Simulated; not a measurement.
The calculation's input:

```
crystal:
  periodic: [false, false, false]
  atoms:
    - { symbol: B, position_ang: [0.0205, -0.1862, -0.0948] }
    - { symbol: "N", position_ang: [0.1772, 1.6022, 0.0746] }
    - { symbol: C, position_ang: [-1.2511, -0.6966, 0.7028] }
    - { symbol: C, position_ang: [0.3555, -0.6454, -1.572] }
    - { symbol: H, position_ang: [1.2809, 1.3002, 0.7647] }
    - { symbol: S, position_ang: [1.8461, -0.3629, 1.1311] }
    - { symbol: H, position_ang: [0.3472, 2.1106, -0.7799] }
    - { symbol: H, position_ang: [-0.5309, 2.0402, 0.6429] }
    - { symbol: H, position_ang: [-1.3048, -1.7838, 0.722] }
    - { symbol: H, position_ang: [-2.1644, -0.3448, 0.2261] }
    - { symbol: H, position_ang: [-1.2785, -0.3567, 1.7366] }
    - { symbol: H, position_ang: [0.4502, -1.7268, -1.6353] }
    - { symbol: H, position_ang: [1.2864, -0.2225, -1.9433] }
    - { symbol: H, position_ang: [-0.4326, -0.3575, -2.2653] }
    - { symbol: H, position_ang: [1.1985, -0.3699, 2.2899] }
basis:
  gaussian: { orbitals: "6-31G*" }
hamiltonian:
  xc: revpbe
relax:
  f_tol: 0.15
  max_steps: 25
  restrain:
    - { distance: [0, 5], at: 1.89, k: 30.0 }
    - { distance: [4, 1], at: 1.02, k: 30.0 }
    - { distance: [0, 1], at: 2.85, k: 30.0 }
    - { distance: [4, 5], at: 2.66, k: 30.0 }
output:
  orbitals: {}
```

Run with:

```sh
dft run input.yaml --threads 2 --pin off --max-ram 3072MiB --backend cpu --events-out ev --progress --plain --runs-dir out
```

The fields are those of the run's last geometry, not of the input's.

Not at a stationary point (largest force 0.5 eV/Å).

Theory: RKS revPBE/6-31G* in the program.

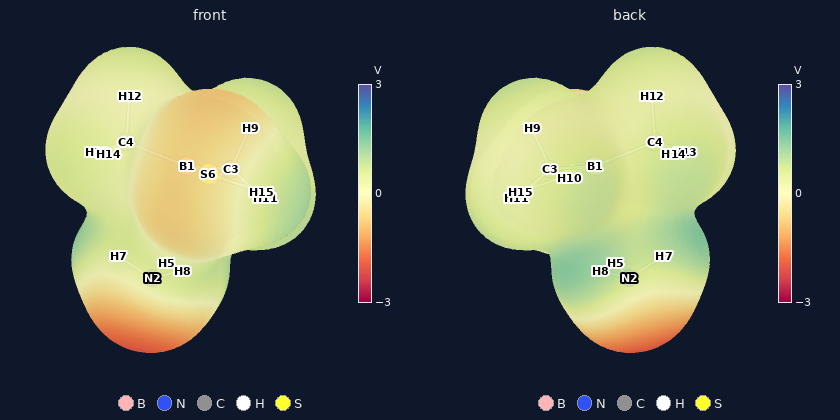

C2H7BS···NH3. The molecular electrostatic potential painted on the density surface at 0.002 e/bohr³, seen from the front and from behind; red is negative and blue positive.

> Where is the surface potential most negative and most positive?

The most negative region (about −2.0 V, or −46 kcal/mol for a unit charge) lies over N2, the most positive (about +1.5 V, or +35 kcal/mol for a unit charge) over H7 and H8. N2 is a likely acceptor of a hydrogen bond.

Run time: the revPBE/6-31G* relaxation behind this (15 atoms in its input) took 24 s of wall time on 2 threads of Intel Xeon Platinum 8175M (Skylake/Cascade Lake), with a peak memory of 0.18 GiB. The host was shared, so the time is rough. The program was a development build.
